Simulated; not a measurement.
**C₂H₉ClInN (SMILES [CH3][In-]([CH3])([NH3+])[Cl]): density, localisation and related maps**

Input

```
crystal:
  periodic: [false, false, false]
  atoms:
    - {symbol: C, position_ang: [-1.863762, 1.216563, 0.138983]}
    - {symbol: In, position_ang: [0.167642, 0.538952, -0.017675]}
    - {symbol: C, position_ang: [1.754755, 0.134904, 1.370871]}
    - {symbol: N, position_ang: [-0.142307, -1.612473, -0.997405]}
    - {symbol: Cl, position_ang: [1.086660, 1.158288, -2.172740]}
    - {symbol: H, position_ang: [-1.889840, 2.260094, 0.456278]}
    - {symbol: H, position_ang: [-2.345341, 1.144654, -0.837209]}
    - {symbol: H, position_ang: [-2.426263, 0.624437, 0.863433]}
    - {symbol: H, position_ang: [1.421689, -0.522524, 2.176306]}
    - {symbol: H, position_ang: [2.113165, 1.064940, 1.814627]}
    - {symbol: H, position_ang: [2.586467, -0.334033, 0.843195]}
    - {symbol: H, position_ang: [-1.102437, -1.919314, -1.099254]}
    - {symbol: H, position_ang: [0.394320, -2.368170, -0.588354]}
    - {symbol: H, position_ang: [0.232353, -1.415420, -1.922155]}
basis:
  gaussian: {orbitals: def2-TZVPP}
hamiltonian: {xc: pbe0, dispersion: d4}
output: {orbitals: {seedname: orbitals}}
```

Run with:

```sh
dft run in.yaml --threads 4 --pin off --events-out ev --progress --plain --max-ram 11315MiB
```

Geometry: PBE0-D4/def2-TZVP; core potentials replace the inner electrons of In.

All numbers below come from an electronic-structure code, RKS PBE0-D4/def2-TZVPP.

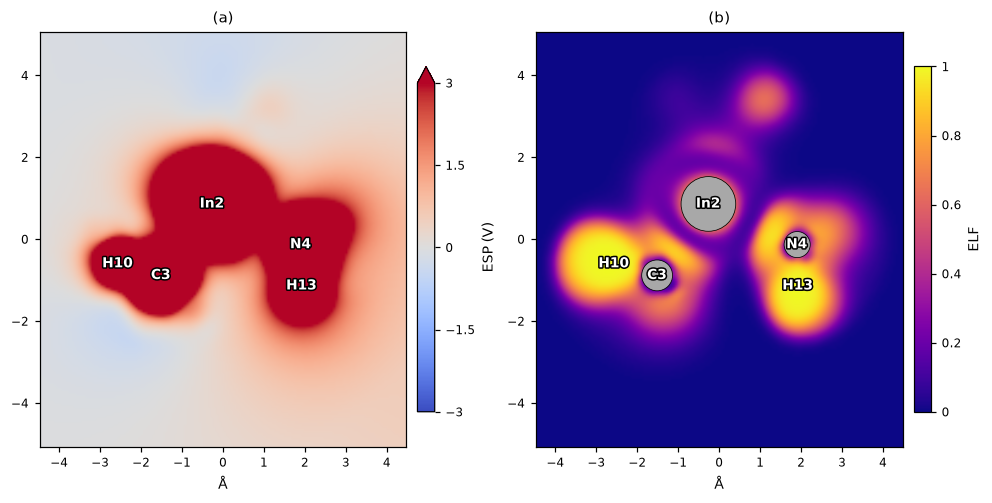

Figure 1. (a) molecular electrostatic potential; (b) ELF on the plane of atoms C3, In2 and N4. Grey discs cover the atomic cores in the ELF map.

Q: Describe what can be read from this map.

A:
- The section cuts through In, C, N and H sites.
- C–In (2.15 Å): the ELF peaks at about 0.90 in the valence shell of C, 0.7 Å from its nucleus, and drops to about 0.20 between the two atoms.
- In–N (2.38 Å): the ELF peaks at about 0.95 in the valence shell of N, 0.6 Å from its nucleus, and drops to about 0.10 between the two atoms.
- N–H (1.01 Å): the ELF climbs to about 1 towards the hydrogen, as it does in any bond to H; an ordinary covalent bond to hydrogen.
- C–H (1.09 Å): the ELF climbs to about 1 towards the hydrogen; a covalent bond by its length.
- In this plane, outside the dense part of the molecule, the potential is most negative (−0.5 V) near C3.

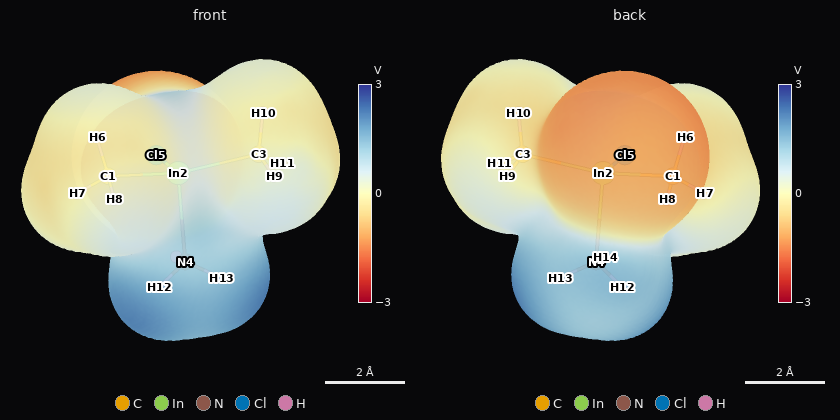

Figure 2. The molecular electrostatic potential painted on the density surface at 0.001 e/bohr³, seen from the front and from behind; red is negative and blue positive.

Q: Which sites attract a positive test charge, and which a negative one?

A: A positive charge is drawn to the negative regions and a negative charge to the positive ones. The most negative region (about −1.4 V, or −32 kcal/mol for a unit charge) lies over Cl5, the most positive (about +2.2 V, or +51 kcal/mol for a unit charge) over H12 and H13.

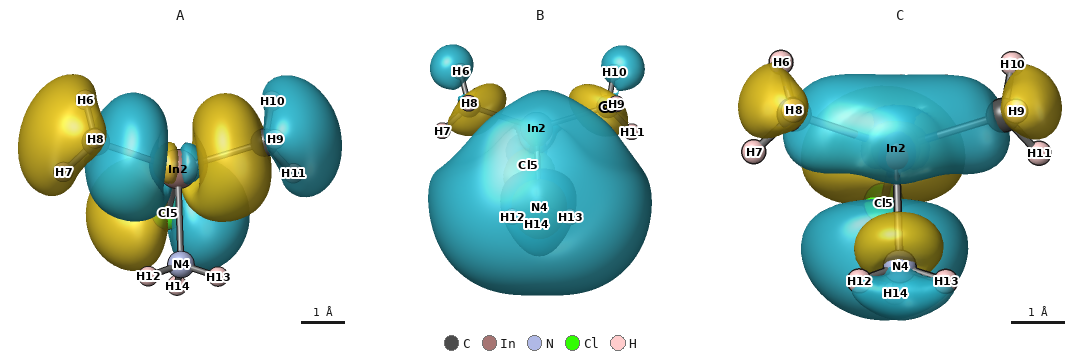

Figure 3. Three frontier orbitals at ±0.05 Å⁻³ᐟ² (yellow and cyan are the two phases), in no order.

Q: Order the three orbitals by energy and name them.

A: C is the HOMO−1 (−7.69 eV). Its weight (Hirshfeld) is mainly on Cl5 (about 80 %) and In2 (about 10 %); largely a lone pair of Cl5. A is the HOMO (−7.03 eV). By Hirshfeld shares it lies mainly on Cl5 (about 30 %), C1 (about 20 %), C3 (about 20 %) and In2 (about 15 %). B is the LUMO (−0.23 eV). Its weight (Hirshfeld) is mainly on In2 (about 20 %), H12 (about 20 %), H13 (about 20 %), N4 (about 15 %) and H14 (about 10 %).

Q: What is the HOMO–LUMO gap?

A: 6.80 eV between the orbital energies.

The PBE0-D4/def2-TZVPP single point behind this (14 atoms in its input) took 1.8 s on 4 threads of AMD EPYC 9R45. The host was shared with other jobs. The program was a development build.
